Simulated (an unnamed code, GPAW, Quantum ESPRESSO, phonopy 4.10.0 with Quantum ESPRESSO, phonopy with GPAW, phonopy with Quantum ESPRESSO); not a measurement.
**BeAgBr3 (Pm-3m): frozen phonons in the unit cell**

Wanted: relaxed cell and Γ modes of BeAgBr3 (Pm-3m), from more than one program.

Program: Quantum ESPRESSO 7.5. Level of theory: DFT LDA, scalar-relativistic, plane waves, JTH PAW pseudopotentials (first level). Results are calculated unless marked as measured.

The structure was built from a prototype and need not be the compound's stable phase.

**1. Starting point**

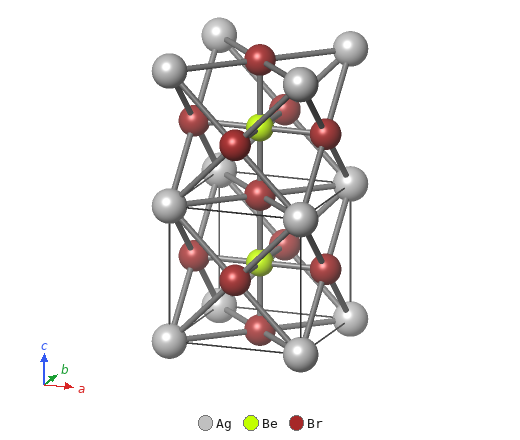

Start, viewed slightly off an axis; silver light grey, beryllium green, bromine red. 1×1×2 cells are drawn. Some periodic images of atoms are drawn too.

**2. A probe with smearing**

A cheap run with smearing and empty bands tells whether the crystal has a gap, which sets the smearing width and the k meshes later on.

This step: DFT LDA, scalar-relativistic, plane waves, PAW; PAW set soft_1 (unnamed code).

File input.yaml:

```yaml
crystal:
  lattice:
    - [4.7236, 0.0, 0.0]
    - [0.0, 4.7236, 0.0]
    - [0.0, 0.0, 4.7236]
  atoms:
    - { symbol: Ag, position: [0.0, 0.0, 0.0] }
    - { symbol: Be, position: [0.5, 0.5, 0.5] }
    - { symbol: Br, position: [0.5, 0.5, 0.0] }
    - { symbol: Br, position: [0.5, 0.0, 0.5] }
    - { symbol: Br, position: [0.0, 0.5, 0.5] }
kpoints:
  mp_grid: { grid: [4, 4, 4] }
hamiltonian:
  xc: lda
  pseudopotentials: { kind: paw, paw: { folder: soft_1 }, xc_functional: pbe }
scf:
  occupations: { method: gaussian, width: 0.1 }
output:
  forces: true
  stress: true
  eigenvalues: true
```

Run with:

```
dft run input.yaml --threads 4 --pin off --max-ram 9216MiB --backend cpu --events-out ev --progress --plain --runs-dir out
```

Numbers of over 12 decimals in the logs are rounded to 6 here.

The log of the run:

```text
Engine: dft, aarch64-unknown-linux-gnu
Pseudopotentials: kind: paw
Pseudopotential: Ag, paw, valence charge 19, recommended cutoff 420 eV (normal), soft_1/Ag.paw
Pseudopotential: Be, paw, valence charge 2, recommended cutoff 420 eV (normal), soft_1/Be.paw
Pseudopotential: Br, paw, valence charge 7, recommended cutoff 420 eV (normal), soft_1/Br.paw
Functional definition: SPW92
  exchange = slater_x
  correlation = pw_c
Crystal: 5 atoms, lattice volume = 105.395 Å³
Basis set: ecut = 420 eV, 2103 PW (Γ)
Bands: 26, of which v1, the nominal top of the filled ones, is band 21 counted from 1 (20 counted from 0)
Symmetry: 48 space group operations
Space group: Pm-3m (ITA 221), of the structure as read, at distance tolerance 4.7e-5 Å
k-points: 10 of 64
Non-local potential: Ag, projectors of the file, l = 0: 3, l = 1: 2, l = 2: 2, l = 3: 1
Non-local potential: Be, projectors of the file, l = 0: 2, l = 1: 2, l = 2: 1
[...]
--- Forces (eV/Å), atoms counted from 1 ---
  atom   1  Ag    -0.00000000    -0.00000000    -0.00000000
  atom   2  Be     0.00000000    -0.00000000     0.00000000
  atom   3  Br    -0.00000000    -0.00000000    -0.00000000
  atom   4  Br     0.00000000    -0.00000000     0.00000000
  atom   5  Br     0.00000000     0.00000000     0.00000000
  max |Σ_I F_I| component: 2.33e-30 eV/Å
--- Stress (GPa, compression-positive) ---
        0.100068       0.000000      -0.000000
        0.000000       0.100068       0.000000
        0.000000       0.000000       0.100068
  P = ⅓ Tr σ = 0.1001 GPa (1.001 kbar)
--- Band table (eV; the first three rows and the last of 10) ---
  k-point 0: bands = [... 17 lower, 4.9972, 5.3874, 5.3874, 5.3874, 6.3433, 8.2449, 13.4670, 13.4670, ... 1 higher]
  k-point 1: bands = [... 17 lower, 4.6755, 5.1766, 5.4633, 5.4633, 7.2445, 9.6232, 12.3488, 13.6056, ... 1 higher]
  k-point 2: bands = [... 17 lower, 4.0557, 5.2957, 5.7061, 5.7061, 8.9698, 10.1251, 11.6967, 12.2427, ... 1 higher]
  k-point 9: bands = [... 17 lower, 5.2661, 6.4273, 6.4273, 6.4273, 6.8248, 10.2340, 10.2340, 10.2340, ... 1 higher]
[key lines of the parts left out:]
SCF converged after 7 iterations
Free energy (F): -15628.913511 eV
Fermi energy:    6.596340 eV
```

It took 0.66 s on 4 threads of Arm Neoverse V2, shared host; peak memory 0.34 GiB; 2 s of CPU time.

Worked out from the results:

| Item | Value |
| --- | --- |
| pressure | 0.1001 GPa |
| volume per atom | 21.08 Å³ |
| gap on the k-mesh | 0 eV |

No gap opens on this mesh, so smearing is kept; the start stands at 0.10 GPa.

**3. The level's own cell, Quantum ESPRESSO LDA**

A level has its own equilibrium cell, which is sought here; levels that aren't relaxed below take the first one's cell. Plane waves with JTH PAW potentials: the basis doesn't move with the atoms and converges with the cutoff.

This step: DFT LDA, scalar-relativistic, plane waves, JTH PAW pseudopotentials (Quantum ESPRESSO 7.5).

File relax.py:

```python
import os
import numpy as np
from ase.io import read, write
from ase.calculators.espresso import Espresso, EspressoProfile
from ase.constraints import FixSymmetry
from ase.optimize import BFGS
from ase.filters import FrechetCellFilter

def calculator(label):
    return Espresso(profile=EspressoProfile(command='mpirun -n 4 pw.x -nk 4', pseudo_dir=os.path.abspath('pseudo')), directory=label,
                    pseudopotentials={'Ag': 'Ag.upf', 'Be': 'Be.upf', 'Br': 'Br.upf'}, kpts=(8, 8, 8),
                    input_data=dict(ecutwfc=68.0, ecutrho=340.0, occupations='smearing', smearing='fd', degauss=0.00735, conv_thr=1e-10,
                                    mixing_beta=0.7, electron_maxstep=200, tprnfor=True, tstress=True, disk_io='none'))

atoms = read('POSCAR')
atoms.set_constraint(FixSymmetry(atoms, symprec=1e-3))
atoms.calc = calculator('relax')
opt = BFGS(FrechetCellFilter(atoms), trajectory='relax.traj')
if not opt.run(fmax=0.002, steps=80):
    raise RuntimeError('relaxation not converged')
print('cell', atoms.cell.cellpar().round(4), 'volume per atom', round(atoms.get_volume() / len(atoms), 4))
```

File POSCAR:

```
Ag Be Br
 1.0000000000000000
     4.7236000000000002    0.0000000000000000    0.0000000000000000
     0.0000000000000000    4.7236000000000002    0.0000000000000000
     0.0000000000000000    0.0000000000000000    4.7236000000000002
 Ag  Be  Br 
   1   1   3
Direct
  0.0000000000000000  0.0000000000000000  0.0000000000000000
  0.5000000000000000  0.5000000000000000  0.5000000000000000
  0.5000000000000000  0.5000000000000000  0.0000000000000000
  0.5000000000000000  0.0000000000000000  0.5000000000000000
  0.0000000000000000  0.5000000000000000  0.5000000000000000
```

Run with:

```
python relax.py
```

The log of the run:

```text
[clock times left out]
Step          Energy          fmax
BFGS:    0   -13168.371121        0.010412
BFGS:    1   -13168.371128        0.009794
BFGS:    2   -13168.371192        0.000019
cell [ 4.726  4.726  4.726 90.    90.    90.   ] volume per atom 21.1107
```

Little changed from the start: no atom moved by 0.005 Å and no cell edge by 0.1 %.

Worked out from the results:

```
volume per atom : 21.11 Å³
```

The cutoff is raised for this step, since the stress converges more slowly than the forces and a low one would shrink the cell.

**4. Displaced cells, Quantum ESPRESSO LDA (own cell)**

At the zone centre all cells move alike, so single atoms of the unit cell are moved, by 0.02 Å along the few directions that symmetry leaves unlike.

File forces.py:

```python
import os
import numpy as np
from ase.io import read, write
from ase.calculators.espresso import Espresso, EspressoProfile
from glob import glob

def calculator(label):
    return Espresso(profile=EspressoProfile(command='mpirun -n 4 pw.x -nk 4', pseudo_dir=os.path.abspath('pseudo')), directory=label,
                    pseudopotentials={'Ag': 'Ag.upf', 'Be': 'Be.upf', 'Br': 'Br.upf'}, kpts=(8, 8, 8),
                    input_data=dict(ecutwfc=50.0, ecutrho=250.0, occupations='smearing', smearing='fd', degauss=0.00735, conv_thr=1e-10,
                                    mixing_beta=0.7, electron_maxstep=200, tprnfor=True, tstress=False, disk_io='none'))

forces = []
for name in sorted(glob('POSCAR-*')):
    atoms = read(name, format='vasp')
    atoms.calc = calculator(name.replace('POSCAR', 'disp'))
    forces.append(atoms.get_forces())
    print(name, 'energy', round(atoms.get_potential_energy(), 6), 'eV  largest force', round(float(abs(forces[-1]).max()), 5), 'eV/A', flush=True)
np.save('forces.npy', np.array(forces))
```

File POSCAR:

```
Ag Be Br
 1.0000000000000000
     4.7259664999999993    0.0000000000000000    0.0000000000000000
     0.0000000000000000    4.7259664999999993    0.0000000000000000
     0.0000000000000000    0.0000000000000000    4.7259664999999993
 Ag  Be  Br 
   1   1   3
Direct
  0.0000000000000000  0.0000000000000000  0.0000000000000000
  0.4999999999999999  0.4999999999999999  0.4999999999999999
  0.4999999999999999  0.4999999999999999  0.0000000000000000
  0.4999999999999999  0.0000000000000000  0.4999999999999999
  0.0000000000000000  0.4999999999999999  0.4999999999999999
```

File displace.py:

```python
import phonopy
from phonopy.interface.calculator import read_crystal_structure, write_supercells_with_displacements

cell, info = read_crystal_structure('POSCAR', interface_mode='vasp')
ph = phonopy.Phonopy(cell, supercell_matrix=[1, 1, 1], primitive_matrix='P')
ph.generate_displacements(distance=0.02)
write_supercells_with_displacements('vasp', ph.supercell, ph.supercells_with_displacements)
ph.save('phonopy_disp.yaml')
print(len(ph.supercells_with_displacements), 'displaced supercells of', len(ph.supercell), 'atoms')
```

Run with:

```
python displace.py
python forces.py
```

The log of the run:

```text
POSCAR-001 energy -13168.356996 eV  largest force 0.02396 eV/A
POSCAR-002 energy -13168.357083 eV  largest force 0.03269 eV/A
POSCAR-003 energy -13168.356372 eV  largest force 0.06337 eV/A
```

The largest force components lie between 0.024 and 0.063 eV/Å. The forces are taken at 50 Ry, well under the cutoff of the relaxation, so they carry a larger basis error.

**5. From forces to phonons, Quantum ESPRESSO LDA (own cell)**

Forces over shifts give the constants, symmetry fills in the rest, and the drift of the forces is removed so that the acoustic modes vanish at Γ.

File phonons.py:

```python
import numpy as np
import phonopy

ph = phonopy.load('phonopy_disp.yaml', produce_fc=False, is_nac=False)
f = np.load('forces.npy')
ph.forces = f - f.mean(axis=1, keepdims=True)
ph.produce_force_constants()
ph.symmetrize_force_constants()
ph.run_qpoints([[0, 0, 0]])
print('THz', np.round(ph.qpoints.frequencies[0], 3))
ph.set_irreps([0, 0, 0], degeneracy_tolerance=0.05)
ph.show_irreps()
```

Run with:

```
python phonons.py
```

The log of the run:

```text
THz [-6.826 -6.826 -6.826 -2.597 -2.597 -2.597 -1.999 -1.999 -1.999 -0.
  0.     0.     4.471  4.471  4.471]

-------------------------------
  Irreducible representations
-------------------------------
q-point: [0. 0. 0.]
Point group: m-3m
Point group at q-point: m-3m

Original rotation matrices:

     1         2         3         4         5         6
 --------  --------  --------  --------  --------  --------
  1  0  0  -1  0  0   0 -1  0   0  1  0  -1  0  0   1  0  0
  0  1  0   0 -1  0   1  0  0  -1  0  0   0 -1  0   0  1  0
  0  0  1   0  0 -1   0  0  1   0  0 -1   0  0  1   0  0 -1

     7         8         9        10        11        12
 --------  --------  --------  --------  --------  --------
  0  1  0   0 -1  0   1  0  0  -1  0  0   0 -1  0   0  1  0
 -1  0  0   1  0  0   0 -1  0   0  1  0  -1  0  0   1  0  0
  0  0  1   0  0 -1   0  0 -1   0  0  1   0  0 -1   0  0  1

    13        14        15        16        17        18
 --------  --------  --------  --------  --------  --------
 -1  0  0   1  0  0   0  1  0   0 -1  0   0  0  1   0  0 -1
  0  1  0   0 -1  0   1  0  0  -1  0  0   1  0  0  -1  0  0
  0  0 -1   0  0  1   0  0 -1   0  0  1   0  1  0   0 -1  0

    19        20        21        22        23        24
 --------  --------  --------  --------  --------  --------
  0  0  1   0  0 -1   0  0  1   0  0 -1   0  0  1   0  0 -1
  0 -1  0   0  1  0  -1  0  0   1  0  0   0  1  0   0 -1  0
  1  0  0  -1  0  0   0 -1  0   0  1  0  -1  0  0   1  0  0

    25        26        27        28        29        30
 --------  --------  --------  --------  --------  --------
  0  0 -1   0  0  1   0  0 -1   0  0  1   0  0 -1   0  0  1
  1  0  0  -1  0  0   0 -1  0   0  1  0  -1  0  0   1  0  0
  0 -1  0   0  1  0  -1  0  0   1  0  0   0  1  0   0 -1  0

    31        32        33        34        35        36
 --------  --------  --------  --------  --------  --------
  0  0 -1   0  0  1   0  1  0   0 -1  0   1  0  0  -1  0  0
[...]
37        38        39        40        41        42
 --------  --------  --------  --------  --------  --------
[...]
43        44        45        46        47        48
 --------  --------  --------  --------  --------  --------
[...]
Transformation matrix:

 1.000  0.000  0.000
 0.000  1.000  0.000
 0.000  0.000  1.000

Rotation matrices after transformation matrix:

     E         i        C4        S4       C4^2       sgh
 --------  --------  --------  --------  --------  --------
[...]
C4        S4       C4^2       sgh       C2        sgd
 --------  --------  --------  --------  --------  --------
[...]
C4^2       sgh       C2        sgd       C3        S6
 --------  --------  --------  --------  --------  --------
[...]
C2        sgd       C3        S6        C4        S4
 --------  --------  --------  --------  --------  --------
[...]
C3        S6        C2        sgd       C3        S6
 --------  --------  --------  --------  --------  --------
[...]
C4        S4        C3        S6        C4        S4
 --------  --------  --------  --------  --------  --------
[...]
0  1  0   0 -1  0   0  0  1   0  0 -1   0  0  1   0  0 -1
  1  0  0  -1  0  0   1  0  0  -1  0  0   0 -1  0   0  1  0

    C3        S6        C2        sgd       C3        S6
 --------  --------  --------  --------  --------  --------
  0 -1  0   0  1  0  -1  0  0   1  0  0   0 -1  0   0  1  0
  0  0  1   0  0 -1   0  0  1   0  0 -1   0  0 -1   0  0  1
 -1  0  0   1  0  0   0  1  0   0 -1  0   1  0  0  -1  0  0

    C2        sgd       C3        S6        C4        S4
 --------  --------  --------  --------  --------  --------
 -1  0  0   1  0  0   0  1  0   0 -1  0   1  0  0  -1  0  0
  0  0 -1   0  0  1   0  0 -1   0  0  1   0  0 -1   0  0  1
  0 -1  0   0  1  0  -1  0  0   1  0  0   0  1  0   0 -1  0

Character table:

  1 (  -6.826): T1u
    ( 3,   0.0) ( 3, 180.0) ( 1,   0.0) ( 1, 180.0) ( 1, 180.0) ( 1,   0.0)
    ( 1,   0.0) ( 1, 180.0) ( 1, 180.0) ( 1,   0.0) ( 1, 180.0) ( 1,   0.0)
    ( 1, 180.0) ( 1,   0.0) ( 1, 180.0) ( 1,   0.0) ( 0,   0.0) ( 0,   0.0)
    ( 1, 180.0) ( 1,   0.0) ( 0,   0.0) ( 0,   0.0) ( 1,   0.0) ( 1, 180.0)
    ( 0,   0.0) ( 0,   0.0) ( 1, 180.0) ( 1,   0.0) ( 0,   0.0) ( 0,   0.0)
    ( 1,   0.0) ( 1, 180.0) ( 0,   0.0) ( 0,   0.0) ( 1,   0.0) ( 1, 180.0)
    ( 0,   0.0) ( 0,   0.0) ( 1, 180.0) ( 1,   0.0) ( 0,   0.0) ( 0,   0.0)
    ( 1, 180.0) ( 1,   0.0) ( 0,   0.0) ( 0,   0.0) ( 1,   0.0) ( 1, 180.0)

  4 (  -2.597): T2u
    ( 3,   0.0) ( 3, 180.0) ( 1, 180.0) ( 1,   0.0) ( 1, 180.0) ( 1,   0.0)
    ( 1, 180.0) ( 1,   0.0) ( 1, 180.0) ( 1,   0.0) ( 1,   0.0) ( 1, 180.0)
    ( 1, 180.0) ( 1,   0.0) ( 1,   0.0) ( 1, 180.0) ( 0,   0.0) ( 0,   0.0)
    ( 1,   0.0) ( 1, 180.0) ( 0,   0.0) ( 0,   0.0) ( 1, 180.0) ( 1,   0.0)
    ( 0,   0.0) ( 0,   0.0) ( 1,   0.0) ( 1, 180.0) ( 0,   0.0) ( 0,   0.0)
    ( 1, 180.0) ( 1,   0.0) ( 0,   0.0) ( 0,   0.0) ( 1, 180.0) ( 1,   0.0)
    ( 0,   0.0) ( 0,   0.0) ( 1,   0.0) ( 1, 180.0) ( 0,   0.0) ( 0,   0.0)
    ( 1,   0.0) ( 1, 180.0) ( 0,   0.0) ( 0,   0.0) ( 1, 180.0) ( 1,   0.0)

  7 (  -1.999): T1u
[...]
10 (  -0.000): T1u
[...]
13 (   4.471): T1u
    ( 3,   0.0) ( 3, 180.0) ( 1,   0.0) ( 1, 180.0) ( 1, 180.0) ( 1,   0.0)
    ( 1,   0.0) ( 1, 180.0) ( 1, 180.0) ( 1,   0.0) ( 1, 180.0) ( 1,   0.0)
    ( 1, 180.0) ( 1,   0.0) ( 1, 180.0) ( 1,   0.0) ( 0,   0.0) ( 0,   0.0)
    ( 1, 180.0) ( 1,   0.0) ( 0,   0.0) ( 0,   0.0) ( 1,   0.0) ( 1, 180.0)
    ( 0,   0.0) ( 0,   0.0) ( 1, 180.0) ( 1,   0.0) ( 0,   0.0) ( 0,   0.0)
    ( 1,   0.0) ( 1, 180.0) ( 0,   0.0) ( 0,   0.0) ( 1,   0.0) ( 1, 180.0)
    ( 0,   0.0) ( 0,   0.0) ( 1, 180.0) ( 1,   0.0) ( 0,   0.0) ( 0,   0.0)
    ( 1, 180.0) ( 1,   0.0) ( 0,   0.0) ( 0,   0.0) ( 1,   0.0) ( 1, 180.0)
```

Worked out from the results:

```yaml
highest_optical_zone_centre_mode_no_lo_to_term: 149.1 cm⁻¹
lowest_optical_zone_centre_mode: -227.7 cm⁻¹
```

No LO-TO term; unit eigenvectors of the mass-weighted matrix. Modes at Γ, with each element's share of the kinetic energy (negative means imaginary):

```csv
mode,frequency (cm⁻¹),symmetry,Ag %,Be %,Br %
1,-227.7,T1u,0,95,5
2,-227.7,T1u,0,95,5
3,-227.7,T1u,0,95,5
4,-86.6,T2u,0,0,100
5,-86.6,T2u,0,0,100
6,-86.6,T2u,0,0,100
7,-66.7,T1u,69,2,29
8,-66.7,T1u,69,2,29
9,-66.7,T1u,69,2,29
10,0.0,T1u,30,3,67
11,0.0,T1u,30,3,67
12,0.0,T1u,30,3,67
13,149.1,T1u,1,0,99
14,149.1,T1u,1,0,99
15,149.1,T1u,1,0,99
```

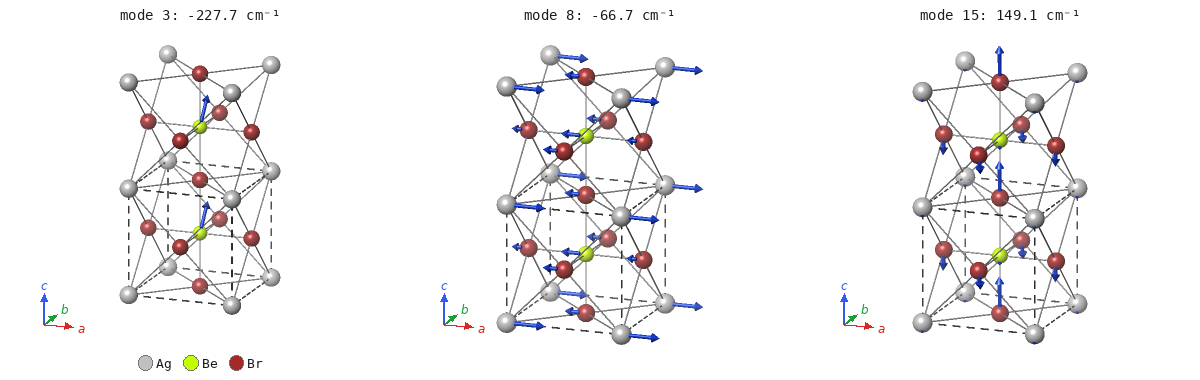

Displacement patterns of modes 3, 8 and 15 at Γ; arrows are exaggerated. 1×1×2 cells are drawn. Some periodic images of atoms are drawn too.

The lowest optical mode at Γ is imaginary, 228i cm⁻¹.

**6. Displaced cells, GPAW LDA szp(dzp)**

Atomic orbitals (szp(dzp)) on a grid make a smaller and less complete basis than plane waves.

This step: DFT LDA, scalar-relativistic, numerical atomic orbitals (szp(dzp)), GPAW PAW setups (GPAW 26.7.0).

File forces.py:

```python
import os
import numpy as np
from ase.io import read, write
from gpaw import GPAW, FermiDirac
from glob import glob
from ase.parallel import parprint, world

def calculator(label):
    return GPAW(mode='lcao', basis='szp(dzp)', h=0.14, xc='LDA', kpts={'size': (8, 8, 8), 'gamma': True},
                occupations=FermiDirac(0.1), convergence={'density': 1e-7}, maxiter=200, txt=label + '.txt')

forces = []
for name in sorted(glob('POSCAR-*')):
    atoms = read(name, format='vasp')
    atoms.calc = calculator(name.replace('POSCAR', 'disp'))
    forces.append(atoms.get_forces())
    parprint(name, 'energy', round(atoms.get_potential_energy(), 6), 'eV  largest force', round(float(abs(forces[-1]).max()), 5), 'eV/A', flush=True)
if world.rank == 0:
    np.save('forces.npy', np.array(forces))
```

POSCAR is that of step 4.

displace.py is that of step 4.

Run with:

```
python displace.py
mpirun -n 4 gpaw python forces.py
```

The log of the run:

```text
POSCAR-001 energy -13.234259 eV  largest force 0.01852 eV/A
POSCAR-002 energy -13.234222 eV  largest force 0.01922 eV/A
POSCAR-003 energy -13.233514 eV  largest force 0.0915 eV/A
```

Worked out from the results:

* net force left over, by displaced cell: 0.00427, 0.00145, 0.00141 eV/Å

The largest force components lie between 0.019 and 0.091 eV/Å. The forces don't sum to zero: up to 0.0043 eV/Å is left over, a ripple of the grid that the frequencies inherit.

(Part 1 of 2 ends here.)

[Host names and launcher messages were left out of these logs when they were recorded.]

[Logs are printed without paths, hosts, clocks, repeated set-up lines and the standing remarks that a program may print on its own settings, such as how far it seeks lower states.]

[Hosts, paths, dates, database ids (printed as entryN), source tags and the programs' standing remarks are cut or masked in the printed files.]
